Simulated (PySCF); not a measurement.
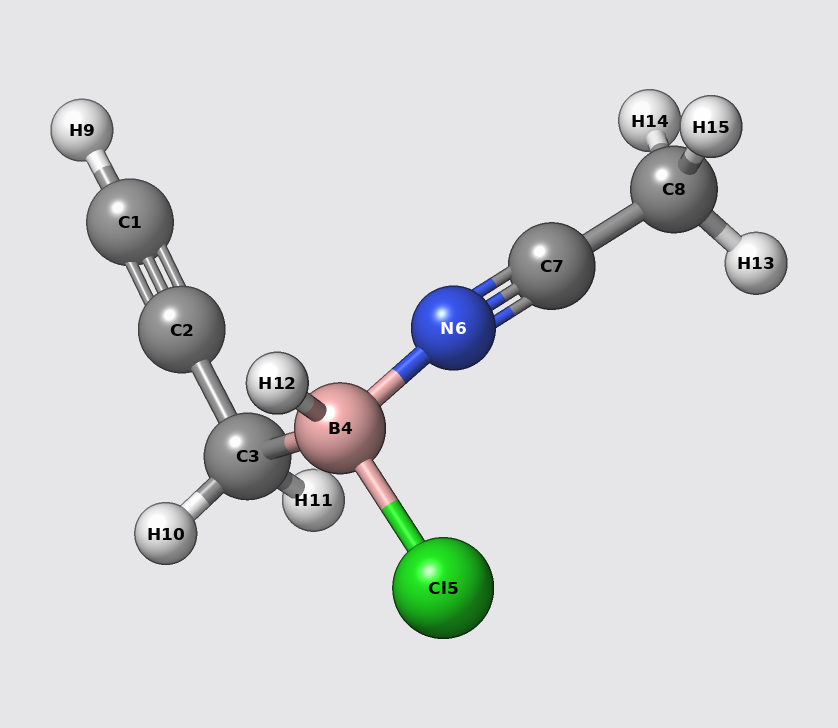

The geometry was computed by an optimisation with GFN2-xTB. No frequency run is at hand to confirm it as a minimum. Method: B3LYP/pcJ-1 indirect spin-spin coupling, non-relativistic, gas phase (PySCF 2.14.0). Isotopes: 11B, 13C, 1H, 15N.

Give the spin–spin coupling constants of these pairs, with the number of bonds between them: C3/B4, B4/H12, B4/N6, C2/B4, C3/N6, B4/H10, B4/C7, C1/B4, N6/H15, N6/H14, N6/H10, N6/H13, N6/H11.

```json
{"pair": "C3, B4", "bonds apart": "1", "J (Hz)": "49.3"}
{"pair": "B4, H12", "bonds apart": "1", "J (Hz)": "133.8"}
{"pair": "B4, N6", "bonds apart": "1", "J (Hz)": "−18.0"}
{"pair": "C2, B4", "bonds apart": "2", "J (Hz)": "−2.8"}
{"pair": "C3, N6", "bonds apart": "2", "J (Hz)": "−0.7"}
{"pair": "B4, H10", "bonds apart": "2", "J (Hz)": "−8.0"}
{"pair": "B4, C7", "bonds apart": "2", "J (Hz)": "4.3"}
{"pair": "C1, B4", "bonds apart": "3", "J (Hz)": "2.7"}
{"pair": "N6, H15", "bonds apart": "3", "J (Hz)": "−2.5"}
{"pair": "N6, H14", "bonds apart": "3", "J (Hz)": "−2.6"}
{"pair": "N6, H10", "bonds apart": "3", "J (Hz)": "−5.0"}
{"pair": "N6, H13", "bonds apart": "3", "J (Hz)": "−2.8"}
{"pair": "N6, H11", "bonds apart": "3", "J (Hz)": "−1.5"}
```

The geometry is semi-empirical. Around B such bond lengths and angles can be off by a tenth of an ångström or more and by several degrees, and values that hang on the shape move with them.

Cost: the B3LYP/pcJ-1 indirect spin-spin coupling run behind this (15 atoms in its input) needed 2.4 min of wall time on one thread of Arm Neoverse N1, with a peak memory of 1.2 GiB. The host was shared, so the time is rough.
